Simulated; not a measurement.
TiAl₁₈: molecular dynamics (part 1 of 5)

- system: TiAl₁₈ (slab, 19 atoms in the cell)
- method: DFT PBEsol, scalar-relativistic, plane waves, PAW, PAW set soft_1, no spin polarisation

The input holds or restrains some coordinates. It belongs to a series of runs on one base structure; here: dynamics from the last frame of the run before. Figures and captions count atoms from 1; the log counts them from 0 in places.

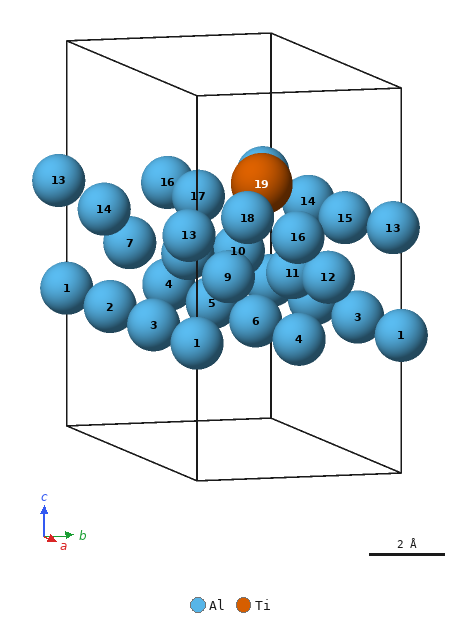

Figure 1. The structure as given in the input (spheres-only view of the cell of the calculation, with the vacuum cut short, seen slightly off an axis; atoms are numbered from 1 in the order of the input).

Input file:
```yaml
accuracy: low
crystal:
  lattice:
    - [12.15, 0.0, 0.0]
    - [0.0, 5.727565, 0.0]
    - [0.0, 0.0, 15.863782]
  atoms:
    - { symbol: Al, position: [0.0, 0.0, 0.0630367] }
    - { symbol: Al, position: [0.3333333, 0.0, 0.0630367] }
    - { symbol: Al, position: [0.6666667, 0.0, 0.0630367] }
    - { symbol: Al, position: [0.0, 0.5, 0.0630367] }
    - { symbol: Al, position: [0.3333333, 0.5, 0.0630367] }
    - { symbol: Al, position: [0.6666667, 0.5, 0.0630367] }
    - { symbol: Al, position: [0.16080118, 0.20600054, 0.1530937] }
    - { symbol: Al, position: [0.49605551, 0.2759899, 0.1652155] }
    - { symbol: Al, position: [0.83732066, 0.25750704, 0.15784172] }
    - { symbol: Al, position: [0.16446529, 0.73549682, 0.13272706] }
    - { symbol: Al, position: [0.50325239, 0.78475936, 0.12647045] }
    - { symbol: Al, position: [0.83580334, 0.74769971, 0.15014838] }
    - { symbol: Al, position: [-0.00522362, -0.03588879, 0.24686453] }
    - { symbol: Al, position: [0.34708564, -0.03802241, 0.23100096] }
    - { symbol: Al, position: [0.65795697, -0.05656019, 0.23267909] }
    - { symbol: Al, position: [0.01725017, 0.48290552, 0.23873163] }
    - { symbol: Al, position: [0.29781702, 0.45476711, 0.24185335] }
    - { symbol: Al, position: [0.68196089, 0.45072799, 0.24162094] }
    - { symbol: Ti, position: [0.49405576, 0.63974058, 0.27903039] }
basis:
  ecutwfc: 420.0
kpoints:
  mp_grid: { grid: [1, 3, 1] }
hamiltonian:
  xc: pbesol
  pseudopotentials: { kind: paw, paw: { folder: soft_1 } }
scf:
  occupations: { method: fermi_dirac, width: 0.1 }
  lower_state_search: "off"
md:
  timestep: 2
  n_steps: 190
  ensemble: nvt_nose_hoover
  temperature: 600.0
  initial_velocities: maxwell_boltzmann
  seed: 132731
  nose_hoover: { tau: 200.0, chain_length: 5 }
  constraints: [{ sites: [0, 1, 2, 3, 4, 5] }]
```

Launched with:
```bash
dft run input.yaml --threads 1 --pin off --max-ram 3072MiB --backend cpu --events-out ev --progress --plain --runs-dir out
```

Log:
```
Warning: md: disabling space-group detection — thermal motion breaks the input geometry's symmetry, so no spatial operation reduces the k-mesh or symmetrises the density; time reversal is kept, so that k and −k are solved as one point where they differ and the mesh holds both, and exact exchange and, on two spinor components, a DFT+U term hold to it where the run has them: on two components no moment then forms, and a state that bears one, which a typed moment (crystal.atoms[].spin; refused beside efield: under a hybrid functional) reaches, can lie lower, under hf by electronvolts; crystal.symmetry.detect: false (a key that needs symmetry detection or time reversal refuses this as the deck is read) with time_reversal: false beside it drops time reversal too
Warning: [file] the record states the generating functional pbe (its physics header spells it `PBE`), which answers neither for hamiltonian.xc's functional nor for the pbesol family's — results may be inconsistent (PPs are generated against a specific XC)
Warning: [file] the record states the generating functional pbe (its physics header spells it `PBE`), which answers neither for hamiltonian.xc's functional nor for the pbesol family's — results may be inconsistent (PPs are generated against a specific XC)
Engine: dft, aarch64-unknown-linux-gnu
Pseudopotentials: kind: paw
Pseudopotential: Al, paw, valence charge 3, recommended cutoff 420 eV (normal), [file]
Pseudopotential: Ti, paw, valence charge 12, recommended cutoff 420 eV (normal), [file]
Functional definition: PBEsol
  exchange = pbesol_x
  correlation = pbesol_c
Crystal: 19 atoms, lattice volume = 1103.959 Å³
Basis set: ecut = 420 eV, 21639 PW (Γ), exchange–correlation on 180×80×216 points (8 copies of the dense FFT grid, shifted against one another)
Bands: 52, of which v1, the nominal top of the filled ones, is band 33 counted from 1 (32 counted from 0)
Symmetry: 1 space group operations
k-points: 2 of 3 (time reversal used)
Non-local potential: Al, projectors of the file, l = 0: 2, l = 1: 2, l = 2: 1
Non-local potential: Ti, projectors of the file, l = 0: 3, l = 1: 2, l = 2: 3, l = 3: 1
PAW form: soft (Blöchl's): semilocal exchange-correlation on the pseudo side does not see the compensation charge
PAW frozen core: Al, regenerated for the run's functional, and the local potential with it (the file was generated under x = pbe(κ = 0.804, μ = 0.2195149727645171), c = pbe(β = 0.06672455060314922))
PAW frozen core: Ti, regenerated for the run's functional, and the local potential with it (the file was generated under x = pbe(κ = 0.804, μ = 0.2195149727645171), c = pbe(β = 0.06672455060314922))
PAW one-centre angular grid: Al, 110 points (default); XC on 64 Gauss nodes
PAW one-centre angular grid: Ti, 590 points (default); XC on 64 Gauss nodes
Initial density: superposition of atomic densities (neutral atoms: chi_scale 0, normalization atom)
Initial wavefunctions: pseudopotential atomic-orbital guess
Functional: x = pbesol(κ = 0.804, μ = 0.12345679012345678), c = pbesol(β = 0.046)
SCF iter   1: F=—  HF=-11910.967919 eV  |F-HF|=—  |Δ(HF+E_count)|=         —  Δρ=2.31e-2  dr2=3.06e1  ethr=3.10e-3  ⟨swp⟩=8.5  Hψ=605  notcnv=0
preconditioner: auto → LDOS  [metal: Δε(μ)=0.163 eV  Ē_g=5.521 eV  σ=0.100 eV  W_gap=0.38  n_scr=108 (ndim 8)  ℏωp=8.5 eV  f_vac=0.484  D(μ)=10.36/eV (n_scr^D=48)  β→1.0]
SCF iter   2: F=—  HF=-11906.289928 eV  |F-HF|=—  |Δ(HF+E_count)|=    4.68e0  Δρ=1.50e-2  dr2=9.51e0  ethr=3.10e-3  ⟨swp⟩=5.0  Hψ=316  notcnv=0  defer=1
SCF iter   3: F=—  HF=-11905.084879 eV  |F-HF|=—  |Δ(HF+E_count)|=    1.21e0  Δρ=3.03e-3  dr2=2.88e-1  ethr=3.10e-3  ⟨swp⟩=4.0  Hψ=302  notcnv=0
SCF iter   4: F=—  HF=-11905.027752 eV  |F-HF|=—  |Δ(HF+E_count)|=   5.71e-2  Δρ=1.31e-3  dr2=2.83e-2  ethr=4.36e-4  ⟨swp⟩=2.0  Hψ=206  notcnv=0
SCF iter   5: F=—  HF=-11905.026627 eV  |F-HF|=—  |Δ(HF+E_count)|=   1.12e-3  Δρ=3.54e-4  dr2=2.88e-3  ethr=4.29e-5  ⟨swp⟩=2.0  Hψ=183  notcnv=0
SCF iter   6: F=—  HF=-11905.027212 eV  |F-HF|=—  |Δ(HF+E_count)|=   5.85e-4  Δρ=1.20e-4  dr2=2.68e-4  ethr=4.36e-6  ⟨swp⟩=2.0  Hψ=175  notcnv=0
SCF iter   7: F=—  HF=-11905.027323 eV  |F-HF|=—  |Δ(HF+E_count)|=   1.11e-4  Δρ=3.55e-5  dr2=3.21e-5  ethr=4.07e-7  ⟨swp⟩=2.0  Hψ=180  notcnv=0
SCF iter   8: F=—  HF=-11905.027385 eV  |F-HF|=—  |Δ(HF+E_count)|=   6.17e-5  Δρ=1.13e-5  dr2=2.86e-6  ethr=4.87e-8  ⟨swp⟩=2.0  Hψ=179  notcnv=0
SCF iter   9: F=—  HF=-11905.027477 eV  |F-HF|=—  |Δ(HF+E_count)|=   9.16e-5  Δρ=3.99e-6  dr2=4.27e-7  ethr=4.33e-9  ⟨swp⟩=2.5  Hψ=181  notcnv=0
SCF iter  10: F=—  HF=-11905.027477 eV  |F-HF|=—  |Δ(HF+E_count)|=   1.51e-8  Δρ=1.03e-6  dr2=1.92e-8  ethr=6.47e-10  ⟨swp⟩=3.0  Hψ=194  notcnv=0
SCF iter  11: F=-11905.027477 eV  HF=-11905.027477 eV  |F-HF|=2.84e-9  |Δ(HF+E_count)|=   7.86e-9  Δρ=4.72e-7  dr2=5.01e-9  ethr=2.88e-11  ⟨swp⟩=5.0  Hψ=348  notcnv=0
SCF 1 converged in 11 iterations: F = -11905.027477 eV  dr2 = 5.01e-9
  greatest PAW one-centre occupation: 0.998 electrons in one spin orbital (limit 2), on the Ti atom at site 18 (counted from 0), in its partial waves of l = 0
md step     0: t =     0.00 fs  T =   600.0 K  F+E_penalty+E_count = -11905.02747653 eV  E_kin = 1.008228 eV  conserved = -11904.01924854 eV  (11 SCF iters)
Initial density: handed on by an earlier stage of this run
Initial wavefunctions: those handed on with the density
iter 1 solved again at ethr=2.07e-5 eV; its pass at ethr=3.10e-3 eV (dr2=1.37e-2 eV) is discarded
SCF iter   1: F=—  HF=-11905.027575 eV  |F-HF|=—  |Δ(HF+E_count)|=         —  Δρ=6.14e-4  dr2=1.51e-2  ethr=2.07e-5  ⟨swp⟩=1.5  Hψ=499  notcnv=0
preconditioner: auto → LDOS  [metal: Δε(μ)=0.166 eV  Ē_g=5.178 eV  σ=0.100 eV  W_gap=0.39  n_scr=108 (ndim 8)  ℏωp=8.5 eV  f_vac=0.516  D(μ)=9.34/eV (n_scr^D=32)  β→1.0]
SCF iter   2: F=—  HF=-11905.026057 eV  |F-HF|=—  |Δ(HF+E_count)|=   1.52e-3  Δρ=3.16e-4  dr2=2.67e-3  ethr=2.07e-5  ⟨swp⟩=2.5  Hψ=147  notcnv=0
SCF iter   3: F=—  HF=-11905.025745 eV  |F-HF|=—  |Δ(HF+E_count)|=   3.12e-4  Δρ=8.34e-5  dr2=2.27e-4  ethr=4.05e-6  ⟨swp⟩=2.0  Hψ=156  notcnv=0
SCF iter   4: F=—  HF=-11905.025720 eV  |F-HF|=—  |Δ(HF+E_count)|=   2.45e-5  Δρ=2.07e-5  dr2=1.35e-5  ethr=3.44e-7  ⟨swp⟩=2.0  Hψ=174  notcnv=0
SCF iter   5: F=—  HF=-11905.025867 eV  |F-HF|=—  |Δ(HF+E_count)|=   1.47e-4  Δρ=6.18e-6  dr2=9.16e-7  ethr=2.04e-8  ⟨swp⟩=2.0  Hψ=156  notcnv=0
SCF iter   6: F=—  HF=-11905.025867 eV  |F-HF|=—  |Δ(HF+E_count)|=   1.52e-7  Δρ=1.49e-6  dr2=3.46e-8  ethr=1.39e-9  ⟨swp⟩=2.5  Hψ=186  notcnv=0
SCF iter   7: F=-11905.025867 eV  HF=-11905.025867 eV  |F-HF|=2.40e-9  |Δ(HF+E_count)|=   1.34e-8  Δρ=5.13e-7  dr2=7.07e-9  ethr=2.88e-11  ⟨swp⟩=5.0  Hψ=344  notcnv=0
SCF 2 converged in 7 iterations: F = -11905.025867 eV  dr2 = 7.07e-9
md step     1: t =     2.00 fs  T =   599.0 K  F+E_penalty+E_count = -11905.02586707 eV  E_kin = 1.006627 eV  conserved = -11904.01924007 eV  (7 SCF iters)
[... from here on the SCF iterations and repeated set-up lines of each step are left out, up to the last step ...]
md step     2: t =     4.00 fs  T =   590.7 K  F+E_penalty+E_count = -11905.01175222 eV  E_kin = 0.992564 eV  conserved = -11904.01918849 eV  (7 SCF iters)
md step     3: t =     6.00 fs  T =   575.4 K  F+E_penalty+E_count = -11904.98594426 eV  E_kin = 0.966851 eV  conserved = -11904.01909798 eV  (7 SCF iters)
md step     4: t =     8.00 fs  T =   554.0 K  F+E_penalty+E_count = -11904.94987644 eV  E_kin = 0.930919 eV  conserved = -11904.01897430 eV  (7 SCF iters)
md step     5: t =    10.00 fs  T =   527.7 K  F+E_penalty+E_count = -11904.90550961 eV  E_kin = 0.886726 eV  conserved = -11904.01882539 eV  (3 SCF iters)
md step     6: t =    12.00 fs  T =   497.9 K  F+E_penalty+E_count = -11904.85519836 eV  E_kin = 0.836623 eV  conserved = -11904.01866188 eV  (2 SCF iters)
md step     7: t =    14.00 fs  T =   466.1 K  F+E_penalty+E_count = -11904.80152608 eV  E_kin = 0.783188 eV  conserved = -11904.01849510 eV  (3 SCF iters)
md step     8: t =    16.00 fs  T =   433.9 K  F+E_penalty+E_count = -11904.74712317 eV  E_kin = 0.729042 eV  conserved = -11904.01833664 eV  (3 SCF iters)
md step     9: t =    18.00 fs  T =   402.7 K  F+E_penalty+E_count = -11904.69448663 eV  E_kin = 0.676676 eV  conserved = -11904.01819690 eV  (3 SCF iters)
md step    10: t =    20.00 fs  T =   373.9 K  F+E_penalty+E_count = -11904.64581951 eV  E_kin = 0.628286 eV  conserved = -11904.01808387 eV  (6 SCF iters)
md step    11: t =    22.00 fs  T =   348.5 K  F+E_penalty+E_count = -11904.60290695 eV  E_kin = 0.585654 eV  conserved = -11904.01800241 eV  (3 SCF iters)
md step    12: t =    24.00 fs  T =   327.3 K  F+E_penalty+E_count = -11904.56704087 eV  E_kin = 0.550071 eV  conserved = -11904.01795338 eV  (3 SCF iters)
md step    13: t =    26.00 fs  T =   310.8 K  F+E_penalty+E_count = -11904.53899655 eV  E_kin = 0.522314 eV  conserved = -11904.01793494 eV  (3 SCF iters)
md step    14: t =    28.00 fs  T =   299.1 K  F+E_penalty+E_count = -11904.51905739 eV  E_kin = 0.502674 eV  conserved = -11904.01794305 eV  (2 SCF iters)
md step    15: t =    30.00 fs  T =   292.2 K  F+E_penalty+E_count = -11904.50707752 eV  E_kin = 0.491014 eV  conserved = -11904.01797240 eV  (3 SCF iters)
md step    16: t =    32.00 fs  T =   289.7 K  F+E_penalty+E_count = -11904.50256687 eV  E_kin = 0.486852 eV  conserved = -11904.01801713 eV  (3 SCF iters)
md step    17: t =    34.00 fs  T =   291.3 K  F+E_penalty+E_count = -11904.50478501 eV  E_kin = 0.489460 eV  conserved = -11904.01807080 eV  (2 SCF iters)
md step    18: t =    36.00 fs  T =   296.3 K  F+E_penalty+E_count = -11904.51283052 eV  E_kin = 0.497948 eV  conserved = -11904.01812865 eV  (3 SCF iters)
md step    19: t =    38.00 fs  T =   304.3 K  F+E_penalty+E_count = -11904.52571737 eV  E_kin = 0.511340 eV  conserved = -11904.01818744 eV  (3 SCF iters)
md step    20: t =    40.00 fs  T =   314.6 K  F+E_penalty+E_count = -11904.54243536 eV  E_kin = 0.528634 eV  conserved = -11904.01824451 eV  (7 SCF iters)
md step    21: t =    42.00 fs  T =   326.6 K  F+E_penalty+E_count = -11904.56199359 eV  E_kin = 0.548848 eV  conserved = -11904.01829831 eV  (3 SCF iters)
md step    22: t =    44.00 fs  T =   339.8 K  F+E_penalty+E_count = -11904.58344933 eV  E_kin = 0.571043 eV  conserved = -11904.01834762 eV  (3 SCF iters)
md step    23: t =    46.00 fs  T =   353.7 K  F+E_penalty+E_count = -11904.60592538 eV  E_kin = 0.594348 eV  conserved = -11904.01839199 eV  (3 SCF iters)
md step    24: t =    48.00 fs  T =   367.8 K  F+E_penalty+E_count = -11904.62861924 eV  E_kin = 0.617963 eV  conserved = -11904.01843147 eV  (2 SCF iters)
md step    25: t =    50.00 fs  T =   381.6 K  F+E_penalty+E_count = -11904.65080707 eV  E_kin = 0.641165 eV  conserved = -11904.01846655 eV  (3 SCF iters)
md step    26: t =    52.00 fs  T =   394.7 K  F+E_penalty+E_count = -11904.67184438 eV  E_kin = 0.663308 eV  conserved = -11904.01849730 eV  (3 SCF iters)
md step    27: t =    54.00 fs  T =   406.9 K  F+E_penalty+E_count = -11904.69116584 eV  E_kin = 0.683826 eV  conserved = -11904.01852337 eV  (2 SCF iters)
md step    28: t =    56.00 fs  T =   417.9 K  F+E_penalty+E_count = -11904.70828538 eV  E_kin = 0.702230 eV  conserved = -11904.01854480 eV  (3 SCF iters)
md step    29: t =    58.00 fs  T =   427.4 K  F+E_penalty+E_count = -11904.72279767 eV  E_kin = 0.718110 eV  conserved = -11904.01856153 eV  (3 SCF iters)
md step    30: t =    60.00 fs  T =   435.1 K  F+E_penalty+E_count = -11904.73438189 eV  E_kin = 0.731142 eV  conserved = -11904.01857312 eV  (7 SCF iters)
md step    31: t =    62.00 fs  T =   441.0 K  F+E_penalty+E_count = -11904.74280773 eV  E_kin = 0.741088 eV  conserved = -11904.01857930 eV  (3 SCF iters)
md step    32: t =    64.00 fs  T =   445.0 K  F+E_penalty+E_count = -11904.74794307 eV  E_kin = 0.747811 eV  conserved = -11904.01857942 eV  (3 SCF iters)
md step    33: t =    66.00 fs  T =   447.1 K  F+E_penalty+E_count = -11904.74976232 eV  E_kin = 0.751279 eV  conserved = -11904.01857236 eV  (2 SCF iters)
md step    34: t =    68.00 fs  T =   447.3 K  F+E_penalty+E_count = -11904.74835396 eV  E_kin = 0.751574 eV  conserved = -11904.01855810 eV  (3 SCF iters)
md step    35: t =    70.00 fs  T =   445.7 K  F+E_penalty+E_count = -11904.74392515 eV  E_kin = 0.748896 eV  conserved = -11904.01853708 eV  (3 SCF iters)
md step    36: t =    72.00 fs  T =   442.5 K  F+E_penalty+E_count = -11904.73680255 eV  E_kin = 0.743565 eV  conserved = -11904.01850933 eV  (2 SCF iters)
md step    37: t =    74.00 fs  T =   438.0 K  F+E_penalty+E_count = -11904.72742740 eV  E_kin = 0.736018 eV  conserved = -11904.01847532 eV  (3 SCF iters)
md step    38: t =    76.00 fs  T =   432.5 K  F+E_penalty+E_count = -11904.71634464 eV  E_kin = 0.726792 eV  conserved = -11904.01843618 eV  (3 SCF iters)
md step    39: t =    78.00 fs  T =   426.4 K  F+E_penalty+E_count = -11904.70418567 eV  E_kin = 0.716517 eV  conserved = -11904.01839307 eV  (2 SCF iters)
md step    40: t =    80.00 fs  T =   420.1 K  F+E_penalty+E_count = -11904.69164497 eV  E_kin = 0.705882 eV  conserved = -11904.01834789 eV  (6 SCF iters)
md step    41: t =    82.00 fs  T =   414.0 K  F+E_penalty+E_count = -11904.67945067 eV  E_kin = 0.695614 eV  conserved = -11904.01830325 eV  (3 SCF iters)
md step    42: t =    84.00 fs  T =   408.5 K  F+E_penalty+E_count = -11904.66832964 eV  E_kin = 0.686439 eV  conserved = -11904.01826154 eV  (3 SCF iters)
md step    43: t =    86.00 fs  T =   404.1 K  F+E_penalty+E_count = -11904.65896746 eV  E_kin = 0.679045 eV  conserved = -11904.01822528 eV  (3 SCF iters)
md step    44: t =    88.00 fs  T =   401.1 K  F+E_penalty+E_count = -11904.65196523 eV  E_kin = 0.674036 eV  conserved = -11904.01819711 eV  (3 SCF iters)
md step    45: t =    90.00 fs  T =   399.8 K  F+E_penalty+E_count = -11904.64779549 eV  E_kin = 0.671890 eV  conserved = -11904.01817960 eV  (2 SCF iters)
md step    46: t =    92.00 fs  T =   400.5 K  F+E_penalty+E_count = -11904.64676139 eV  E_kin = 0.672917 eV  conserved = -11904.01817491 eV  (3 SCF iters)
md step    47: t =    94.00 fs  T =   403.0 K  F+E_penalty+E_count = -11904.64896482 eV  E_kin = 0.677228 eV  conserved = -11904.01818418 eV  (3 SCF iters)
md step    48: t =    96.00 fs  T =   407.5 K  F+E_penalty+E_count = -11904.65428926 eV  E_kin = 0.684717 eV  conserved = -11904.01820710 eV  (2 SCF iters)
md step    49: t =    98.00 fs  T =   413.6 K  F+E_penalty+E_count = -11904.66240347 eV  E_kin = 0.695064 eV  conserved = -11904.01824185 eV  (3 SCF iters)
md step    50: t =   100.00 fs  T =   421.2 K  F+E_penalty+E_count = -11904.67278802 eV  E_kin = 0.707764 eV  conserved = -11904.01828500 eV  (7 SCF iters)
md step    51: t =   102.00 fs  T =   429.8 K  F+E_penalty+E_count = -11904.68478544 eV  E_kin = 0.722169 eV  conserved = -11904.01833205 eV  (3 SCF iters)
md step    52: t =   104.00 fs  T =   438.9 K  F+E_penalty+E_count = -11904.69766741 eV  E_kin = 0.737562 eV  conserved = -11904.01837826 eV  (3 SCF iters)
md step    53: t =   106.00 fs  T =   448.2 K  F+E_penalty+E_count = -11904.71071027 eV  E_kin = 0.753225 eV  conserved = -11904.01841859 eV  (2 SCF iters)
md step    54: t =   108.00 fs  T =   457.3 K  F+E_penalty+E_count = -11904.72326801 eV  E_kin = 0.768515 eV  conserved = -11904.01844965 eV  (3 SCF iters)
md step    55: t =   110.00 fs  T =   465.9 K  F+E_penalty+E_count = -11904.73482789 eV  E_kin = 0.782920 eV  conserved = -11904.01846942 eV  (3 SCF iters)
md step    56: t =   112.00 fs  T =   473.8 K  F+E_penalty+E_count = -11904.74504202 eV  E_kin = 0.796088 eV  conserved = -11904.01847729 eV  (2 SCF iters)
md step    57: t =   114.00 fs  T =   480.7 K  F+E_penalty+E_count = -11904.75372645 eV  E_kin = 0.807827 eV  conserved = -11904.01847563 eV  (3 SCF iters)
md step    58: t =   116.00 fs  T =   486.8 K  F+E_penalty+E_count = -11904.76082916 eV  E_kin = 0.818074 eV  conserved = -11904.01846935 eV  (3 SCF iters)
md step    59: t =   118.00 fs  T =   492.1 K  F+E_penalty+E_count = -11904.76637252 eV  E_kin = 0.826840 eV  conserved = -11904.01846323 eV  (3 SCF iters)
md step    60: t =   120.00 fs  T =   496.4 K  F+E_penalty+E_count = -11904.77038224 eV  E_kin = 0.834141 eV  conserved = -11904.01846137 eV  (8 SCF iters)
md step    61: t =   122.00 fs  T =   499.8 K  F+E_penalty+E_count = -11904.77281827 eV  E_kin = 0.839926 eV  conserved = -11904.01846817 eV  (3 SCF iters)
```

The PBEsol dynamics run behind this (19 atoms in its input) needed 24 min of wall time on one thread of Arm Neoverse V1, with a peak memory of 0.97 GiB. The host was shared, and the program was a development build.
